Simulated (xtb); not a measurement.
# GFN2-xTB run of C7H8O (o-cresol)

Aim: the energy of C7H8O (o-cresol). 

Program for the calculation: xtb 6.7.1 later snapshot.

1 further run of the same task is left out (set aside as unsound or not needed).

### 1 The system as given

The species is C7H8O (16 atoms), meant as a singlet with charge 0. As SMILES, `Cc1ccccc1O`. The coordinates come from a GFN2-xTB relaxation. This is one conformer, not always the lowest.

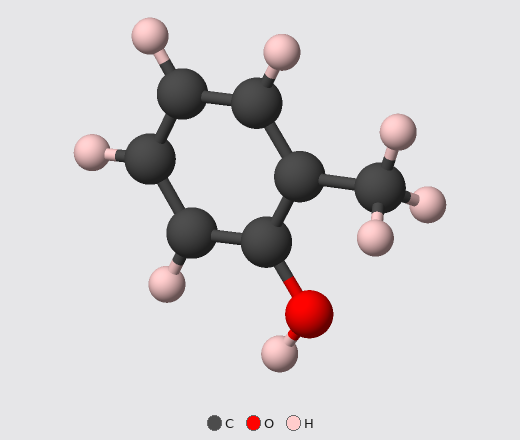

The structure, seen from a chosen angle (carbon dark grey, oxygen red, hydrogen pink).

### 2 A single-point energy at GFN2-xTB

The input, input.inp:

```
$chrg 0
$spin 0
$scc
   guess=sad
$end
```

The input, coord:

```
$coord
      2.082383703031     -3.536471264147      0.730813784177  c
      0.920050958297     -1.041503656326      0.081844038458  c
      2.188737489325      0.771726354775     -1.313132889480  c
      1.076822637596      3.070294726463     -1.894941768730  c
     -1.348470768010      3.581068800688     -1.073704589490  c
     -2.653043198146      1.796260270502      0.324636050949  c
     -1.535119017340     -0.502818327240      0.903648135535  c
     -2.769204663027     -2.302555693812      2.277989254191  o
      2.155327131442     -3.769417803530      2.774061259167  h
      3.981237204839     -3.683907696390     -0.035167803179  h
      0.928233472416     -5.067602959364     -0.017083124167  h
      4.085682367747      0.375148430261     -1.956490148609  h
      2.105570642581      4.453271893509     -2.985313742639  h
     -2.235357032820      5.365310413037     -1.513009221682  h
     -4.553880912384      2.185638338481      0.974607351514  h
     -4.428970015547     -1.694441826907      2.721224516722  h
$end
```

Launch:

```
$ xtb coord --gfn 2 -I input.inp | tee xtb.out
```

Output:

```text
* xtb version 6.7.1
[...]
          :  # basis functions                  40          :
[...]
          :  # electrons                        42          :
[...]
          :  Hamiltonian                  GFN2-xTB          :
[...]
          :  net charge                          0          :
          :  unpaired electrons                  0          :
[...]
   *** convergence criteria satisfied after 12 iterations ***
[...]
         ::                     SUMMARY                     ::
         :::::::::::::::::::::::::::::::::::::::::::::::::::::
         :: total energy             -23.124117750569 Eh    ::
         :: gradient norm              0.000423695782 Eh/a0 ::
         :: HOMO-LUMO gap              4.324225025056 eV    ::
         ::.................................................::
         :: SCC energy               -23.496660050665 Eh    ::
         :: -> isotropic ES            0.021933022616 Eh    ::
         :: -> anisotropic ES          0.004625812179 Eh    ::
         :: -> anisotropic XC          0.009725858654 Eh    ::
         :: -> dispersion             -0.011864739495 Eh    ::
         :: repulsion energy           0.372542300096 Eh    ::
         :: add. restraining           0.000000000000 Eh    ::
         :: total charge               0.000000000000 e     ::
         :::::::::::::::::::::::::::::::::::::::::::::::::::::
[...]
        21        2.0000           -0.3756110             -10.2209 (HOMO)
        22                         -0.2166986              -5.8967 (LUMO)
[...]
     #   Z          covCN         q      C6AA      α(0)
     1   6          3.758    -0.105    22.560     6.772
     2   6          2.965    -0.001    28.052     8.688
     3   6          2.926    -0.042    29.036     8.837
     4   6          2.918    -0.044    29.083     8.844
     5   6          2.920    -0.036    28.888     8.814
     6   6          2.918    -0.072    29.798     8.952
     7   6          2.852     0.135    25.055     8.204
     8   8          1.659    -0.394    20.733     6.147
     9   1          0.925     0.054     2.273     2.358
    10   1          0.925     0.039     2.462     2.454
    11   1          0.925     0.054     2.273     2.358
    12   1          0.926     0.034     2.529     2.487
    13   1          0.926     0.030     2.581     2.512
    14   1          0.926     0.030     2.582     2.513
[...]
     #   Z sym  total        # sym  WBO       # sym  WBO       # sym  WBO
 ---------------------------------------------------------------------------
     1   6      3.996 --     2      1.028    10      0.986    11      0.970
                             9      0.970
     2   6      3.988 --     3      1.436     7      1.330     1      1.028
                             5      0.106
     3   6      3.991 --     2      1.436     4      1.426    12      0.969
                             6      0.102
     4   6      3.992 --     5      1.445     3      1.426    13      0.971
     5   6      3.992 --     4      1.445     6      1.433    14      0.971
                             2      0.106
     6   6      3.987 --     5      1.433     7      1.391    15      0.966
                             3      0.102
     7   6      3.937 --     6      1.391     2      1.330     8      1.064
     8   8      2.116 --     7      1.064    16      0.892
[...]
molecular dipole:
                 x           y           z       tot (Debye)
 q only:       -0.187       0.031       0.068
   full:       -0.393       0.158       0.099       1.105
molecular quadrupole (traceless):
[...]
          | TOTAL ENERGY              -23.124117750569 Eh   |
          | GRADIENT NORM               0.000423695782 Eh/α |
          | HOMO-LUMO GAP               4.324225025056 eV   |
           -------------------------------------------------
[...]
```

Standard error:

```text
normal termination of xtb
```

It took 0.026 s on 1 thread of Arm Neoverse V2, shared host.

### 3 Summary of results

At GFN2-xTB:

| quantity | value |
| --- | --- |
| total energy | -23.12412 Eh |
| dipole moment | 1.10 D |
| HOMO energy | -10.22 eV |
| LUMO energy | -5.90 eV |
| HOMO–LUMO gap | 4.32 eV |
| dispersion energy | -31.15 kJ/mol |
| mean polarisability (D4 model) | 83.9 bohr³ |
